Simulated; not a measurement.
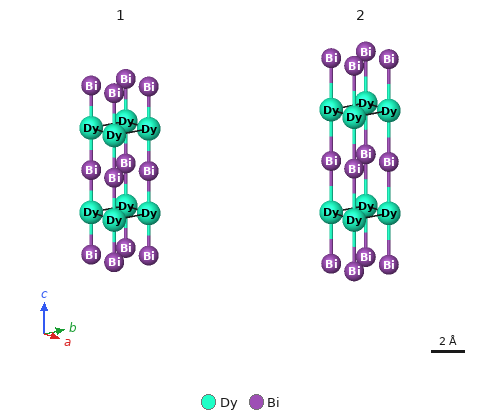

Two geometries of a crystal of DyBi (a generated structure, set up in P6/mmm) (coarse preliminary run), drawn at one scale. One is the start of a relaxation, the other its converged end. Style: ball-and-stick. Shown: the cell of the calculation, slightly off an axis.

Method: DFT PBE, scalar-relativistic, plane waves, PAW; 4f electrons in the core of a trivalent norm-conserving potential. Settings: plane-wave cutoff 630 eV; k-point mesh 6 × 6 × 4; occupations gaussian; smearing width 0.1 eV; no spin polarisation; cell and atoms relaxed; force threshold 0.04 eV/Å; at most 70 steps.

> Which geometry has the lower energy?

Structure 2 is the relaxed one. No atom moves by more than 0.005 Å relative to the cell. The volume changes by +22.0 %, with a = b 3.510 → 3.515 Å (+0.2 %), c 5.179 → 6.298 Å (+21.6 %). Some distances before and after: Bi–Dy 2.589 → 3.149 Å, Dy–Dy 3.510 → 3.515 Å. The space group stays P6/mmm (No. 191). The energy falls by 960 meV per atom in 7 accepted moves (9 points after the start). All forces vanish by symmetry, so only the cell relaxes. The pressure goes from 23.86 to 0.03 GPa. At 2 points the geometry stayed and the basis and grid were re-selected for the new cell (energy shift of 20.1 meV per atom at most each time).

Timing: the PBE cell relaxation behind this (2 atoms in its input) took 26 s on one thread of Intel Xeon at 2.7 GHz, with a peak memory of 0.38 GiB. Command: `dft run input.yaml --threads 1 --pin off --max-ram 2560MiB --backend cpu --events-out ev --progress --plain --runs-dir out`. The host was shared, so the time is rough. The program was a development build.
